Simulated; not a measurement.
**Single-point calculation of CH$_{4}$BrInO**

System: CH$_{4}$BrInO, SMILES [OH][InH][CH2]Br.
Method: RKS PBE1PBE/def2-TZVPD.

The geometry comes from this level: PBE0-D4/def2-TZVP.

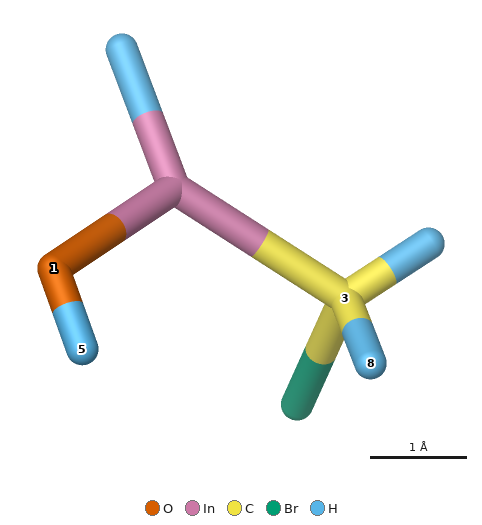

Figure 1. The structure as given in the input (stick view, seen at a tilt; atoms are numbered from 1 in the order of the input). Sticks mark near contacts. Bond lengths as drawn: Br–C 1.96 Å, C–H 1.09 Å, C–In 2.16 Å, H–In 1.70 Å, H–O 0.96 Å and In–O 1.99 Å.

Input
```yaml
crystal:
  periodic: [false, false, false]
  atoms:
    - {symbol: O, position_ang: [-2.058960, 0.986549, 0.155408]}
    - {symbol: In, position_ang: [-0.109368, 0.904477, 0.539772]}
    - {symbol: C, position_ang: [0.827103, -0.938605, -0.082929]}
    - {symbol: Br, position_ang: [1.405675, -0.518817, -1.909798]}
    - {symbol: H, position_ang: [-2.400366, 0.202026, -0.278850]}
    - {symbol: H, position_ang: [0.549382, 2.317247, 1.221019]}
    - {symbol: H, position_ang: [1.723520, -1.220778, 0.462691]}
    - {symbol: H, position_ang: [0.155012, -1.789198, -0.163112]}
basis:
  gaussian: {orbitals: def2-TZVPD}
hamiltonian: {xc: {name: PBE1PBE}}
```

Run as:
```bash
dft run in.yaml --threads 4 --pin off --events-out ev --progress --plain --max-ram 10444MiB
```

Log
```
Error: YAML parse error: error: line 14 column 19: hamiltonian.xc: no functional is named "PBE1PBE"; the names, which are not case-sensitive, are SVWN5, SPW92, PBE, PBE0, PBEsol, revPBE, revPBE0, RPBE, rPW86-PBE, HSE06, wPBEh, LC-wPBE, HISS, HF, BLYP, B3LYP, B3LYP5, BHLYP, CAM-B3LYP, r2SCAN, r2SCANh, r2SCAN0, r2SCAN50, B97, wB97, wB97X, wB97X-V, B97M-V, wB97M-V, B2PLYP, B2GP-PLYP, PBE0-DH, PBE-QIDH
  --> <input>:14:19
   |
12 | basis:
13 |   gaussian: {orbitals: def2-TZVPD}
14 | hamiltonian: {xc: {name: PBE1PBE}}
   |                   ^ hamiltonian.xc: no functional is named "PBE1PBE"; the names, which are not case-sensitive, are SVWN5, SPW92, PBE, PBE0, PBEsol, revPBE, revPBE0, RPBE, rPW86-PBE, HSE06, wPBEh, LC-wPBE, HISS, HF, BLYP, B3LYP, B3LYP5, BHLYP, CAM-B3LYP, r2SCAN, r2SCANh, r2SCAN0, r2SCAN50, B97, wB97, wB97X, wB97X-V, B97M-V, wB97M-V, B2PLYP, B2GP-PLYP, PBE0-DH, PBE-QIDH
```

What the run reported

```json
{"quantity": "outcome", "value": "refused by the program"}
{"quantity": "hardware", "value": "4 threads of Intel Xeon @ 2.90GHz, 15 GiB of memory available, shared host"}
```

A setting was made wrong on purpose: method. The program refused the input: “YAML parse error: error: line 14 column 19: hamiltonian.xc: no functional is named "PBE1PBE" …”

Run time: the run behind this (8 atoms in its input) lasted 0.05 s of wall time on 4 threads of Intel Xeon Platinum 8375C. The machine was shared with other jobs. The program was a development build.
